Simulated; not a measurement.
```yaml
atoms:
  - { symbol: C, position_ang: [-0.9979, -0.2371, -1.2382] }
  - { symbol: Cl, position_ang: [1.6048, 2.2502, 1.6667] }
  - { symbol: Mo, position_ang: [0.9838, 0.1366, 1.0936] }
  - { symbol: O, position_ang: [0.1635, 0.1253, -0.5444] }
  - { symbol: O, position_ang: [2.3183, -0.8668, 1.0642] }
  - { symbol: O, position_ang: [-0.0710, -0.4690, 2.2364] }
  - { symbol: H, position_ang: [-1.3033, 0.6023, -1.8818] }
  - { symbol: H, position_ang: [-1.8184, -0.4743, -0.5414] }
  - { symbol: H, position_ang: [-0.7913, -1.1135, -1.8721] }
```

Geometry: PBE0-D4/def2-SVP; core potentials replace the inner electrons of Mo.

Computed with an electronic-structure code, isolated molecule in a Gaussian basis; Kohn-Sham density functional theory, functional PBE0.

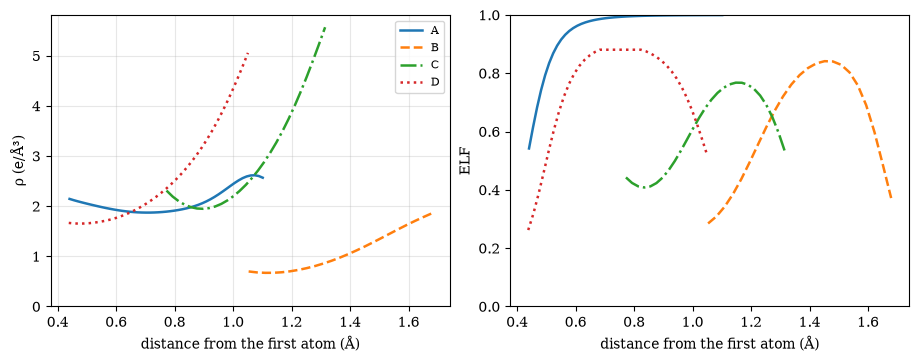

CH3ClMoO3. Electron density and electron localisation function along straight lines between neighbouring atoms. The curves leave out the atomic cores.

### Which curve belongs to which contact (C–H, C–O, Mo–Cl and Mo–O)? The first atom named is at distance zero.

Curve A: C–H (1.10 Å): ρ is about 2 e/Å³ halfway; the ELF climbs to about 1 towards the hydrogen, as it does in any bond to H: a covalent bond by its length. Curve B: Mo–Cl (2.28 Å): the density is about 0.67 e/Å³ at the midpoint; the ELF peaks at about 0.85 in the valence shell of Cl, 0.8 Å from its nucleus, and is about 0.40 at the midpoint. Curve C: Mo–O (1.67 Å): ρ is about 2 e/Å³ halfway; the ELF peaks at about 0.75 in the valence shell of O, 0.5 Å from its nucleus, and drops to about 0.40 between the two atoms. Curve D: C–O (1.40 Å): ρ at the midpoint is about 2 e/Å³, with its minimum of 1.7 e/Å³ about 0.5 Å from C; the ELF peaks at about 0.90 between the atoms: a shared but strongly polarised pair.

Cost: the run behind this (9 atoms in its input) took 7.2 s of wall time on 2 threads of Intel Xeon Platinum 8259CL (Skylake/Cascade Lake). The command was `dft run input.yaml --threads 2 --pin off --max-ram 5220MiB --events-out events.jsonl --progress --plain --runs-dir runs`. The host was shared, so the time is rough. The program was a development build.
